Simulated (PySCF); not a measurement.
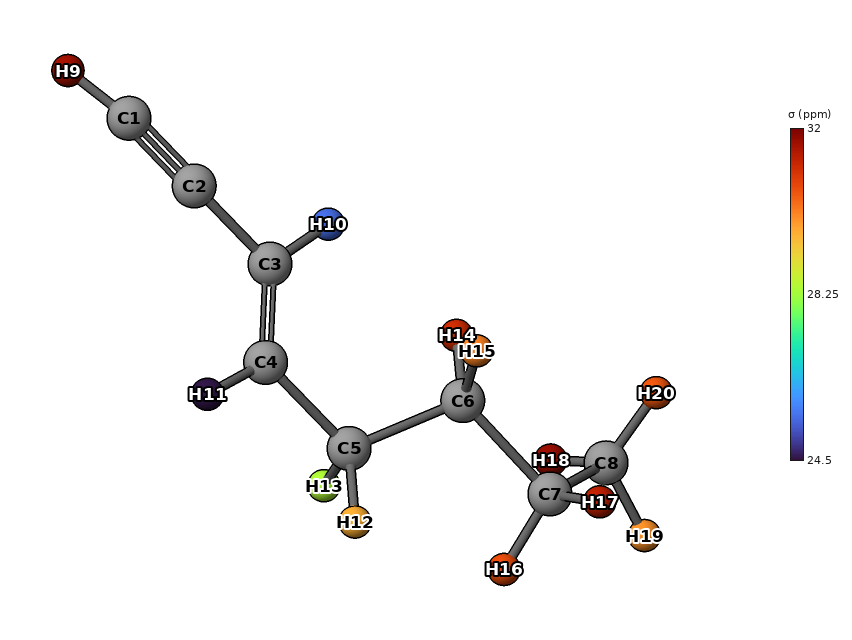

Atoms are coloured by their isotropic NMR shieldings (H only, the others grey). Geometry: a frame of a GFN2-xTB molecular-dynamics simulation, not a minimum. Level of theory: GIAO PBE0/pcSseg-1 NMR shielding, non-relativistic, gas phase (PySCF 2.14.0).

Give the isotropic NMR shieldings of the H atoms atom by atom.

```csv
atom,σ (ppm)
H9,31.60
H10,25.49
H11,24.58
H12,29.64
H13,28.38
H14,31.12
H15,30.09
H16,30.63
H17,31.31
H18,31.69
H19,29.92
H20,30.51
```

Timing: the PBE0/pcSseg-1 NMR shielding run behind this (20 atoms in its input) took 85 s on one thread (processor not recorded).
